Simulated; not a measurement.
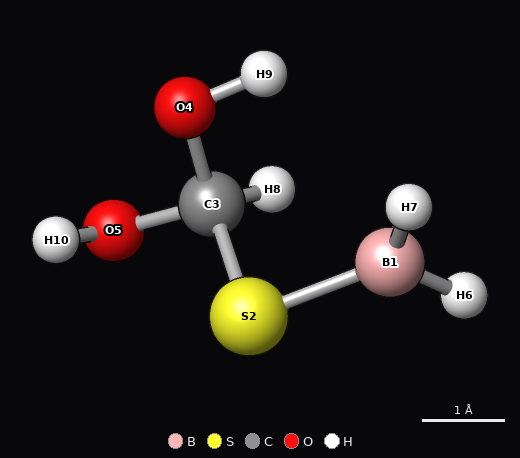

Starting structure of CH₅BO₂S (coarse preliminary run). Style: ball-and-stick. Shown at a tilt.

The start comes from a force field.

The calculation used an electronic-structure code, RKS PBE-D4/def2-SVP.

Input file:
```yaml
crystal:
  periodic: [false, false, false]
  atoms:
    - {symbol: B, position_ang: [-1.354500, 0.492600, 1.202700]}
    - {symbol: S, position_ang: [0.007200, 1.350500, 0.241000]}
    - {symbol: C, position_ang: [0.427800, -0.132700, -0.740000]}
    - {symbol: O, position_ang: [1.225200, -1.039000, 0.081100]}
    - {symbol: O, position_ang: [1.276500, 0.233200, -1.820600]}
    - {symbol: H, position_ang: [-2.497900, 0.570100, 0.747000]}
    - {symbol: H, position_ang: [-1.162900, 0.001000, 2.223900]}
    - {symbol: H, position_ang: [-0.419400, -0.585900, -1.155600]}
    - {symbol: H, position_ang: [0.470600, -1.558200, 0.616500]}
    - {symbol: H, position_ang: [2.110600, 0.617300, -1.393000]}
basis:
  gaussian: {orbitals: def2-SVP}
hamiltonian: {xc: pbe, dispersion: d4}
relax: {f_tol: 0.03, max_steps: 200}
```

Launched with:
```bash
dft run in.yaml --threads 4 --pin off --events-out ev --progress --plain --max-ram 10444MiB
```

> What does the optimiser find from here?

Over 24 accepted moves (25 points after the start) the energy falls by 1.648 eV. The largest force component goes from 4.7 to 0.022 eV/Å. The line search rejected the trial step at point 10 of the run, counted from 0. H7 moves most after the best rigid fit: 1.39 Å. Largest moves by element: H 1.39 Å, S 0.97 Å, O 0.61 Å, B 0.20 Å, C 0.13 Å. Near-neighbour distances that change, for instance: S2–C3 1.827 → 1.943 Å, B1–S2 1.875 → 1.766 Å, O4–H9 1.061 → 0.976 Å, C3–O4 1.460 → 1.388 Å. Bond angles that change, for instance: S2–C3–H8 112.2° → 103.6°, B1–S2–C3 94.1° → 102.5°, C3–O4–H9 101.5° → 108.4°. Among other motions, groups turn about B1–S2 by about 90°, S2–C3 by about 45°, C3–O4 by about 30°.

History of the run:

```json
{"step": "0", "E − E(0), eV": "0.0000", "largest force component, eV/Å": "4.6799", "note": ""}
{"step": "1", "E − E(0), eV": "-0.3403", "largest force component, eV/Å": "1.6801", "note": ""}
{"step": "2", "E − E(0), eV": "-0.5486", "largest force component, eV/Å": "0.9251", "note": ""}
{"step": "3", "E − E(0), eV": "-0.8044", "largest force component, eV/Å": "0.5637", "note": ""}
{"step": "4", "E − E(0), eV": "-0.9989", "largest force component, eV/Å": "1.3951", "note": ""}
{"step": "5", "E − E(0), eV": "-1.2210", "largest force component, eV/Å": "1.0723", "note": ""}
{"step": "6", "E − E(0), eV": "-1.4250", "largest force component, eV/Å": "0.7971", "note": ""}
{"step": "7", "E − E(0), eV": "-1.5581", "largest force component, eV/Å": "0.3373", "note": ""}
{"step": "8", "E − E(0), eV": "-1.5733", "largest force component, eV/Å": "1.2653", "note": ""}
{"step": "9", "E − E(0), eV": "-1.6070", "largest force component, eV/Å": "0.5531", "note": ""}
{"step": "10", "E − E(0), eV": "-1.5385", "largest force component, eV/Å": "1.6350", "note": "rejected"}
{"step": "11", "E − E(0), eV": "-1.6332", "largest force component, eV/Å": "0.2600", "note": ""}
{"step": "12", "E − E(0), eV": "-1.6371", "largest force component, eV/Å": "0.2541", "note": ""}
{"step": "13", "E − E(0), eV": "-1.6423", "largest force component, eV/Å": "0.0835", "note": ""}
{"step": "14", "E − E(0), eV": "-1.6431", "largest force component, eV/Å": "0.1223", "note": ""}
{"step": "15", "E − E(0), eV": "-1.6445", "largest force component, eV/Å": "0.0546", "note": ""}
{"step": "16", "E − E(0), eV": "-1.6450", "largest force component, eV/Å": "0.0836", "note": ""}
{"step": "17", "E − E(0), eV": "-1.6454", "largest force component, eV/Å": "0.0558", "note": ""}
{"step": "18", "E − E(0), eV": "-1.6462", "largest force component, eV/Å": "0.0972", "note": ""}
{"step": "19", "E − E(0), eV": "-1.6468", "largest force component, eV/Å": "0.0786", "note": ""}
{"step": "20", "E − E(0), eV": "-1.6476", "largest force component, eV/Å": "0.0572", "note": ""}
{"step": "21", "E − E(0), eV": "-1.6479", "largest force component, eV/Å": "0.0501", "note": ""}
{"step": "22", "E − E(0), eV": "-1.6480", "largest force component, eV/Å": "0.0476", "note": ""}
{"step": "23", "E − E(0), eV": "-1.6481", "largest force component, eV/Å": "0.0547", "note": ""}
{"step": "24", "E − E(0), eV": "-1.6483", "largest force component, eV/Å": "0.0390", "note": ""}
{"step": "25", "E − E(0), eV": "-1.6483", "largest force component, eV/Å": "0.0217", "note": ""}
```

The structure at the end:

```xyz
10

B    -1.4555    0.6522    1.2568
S     0.2827    0.7621    0.9628
C     0.4947   -0.2356   -0.6911
O     1.3257   -1.3211   -0.4484
O     1.0296    0.5289   -1.6874
H    -2.1741    0.0517    0.4785
H    -1.8826    1.1883    2.2574
H    -0.5506   -0.4981   -0.9740
H     1.0207   -1.7661    0.3655
H     1.9926    0.5866   -1.5171
```

The end point in the same view:

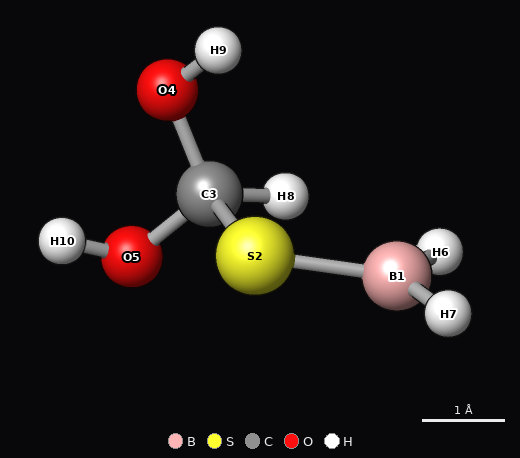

The run behind this (10 atoms in its input) took 28 s of wall time on 4 threads of Arm Neoverse V1. The host was shared, and the program was a development build.
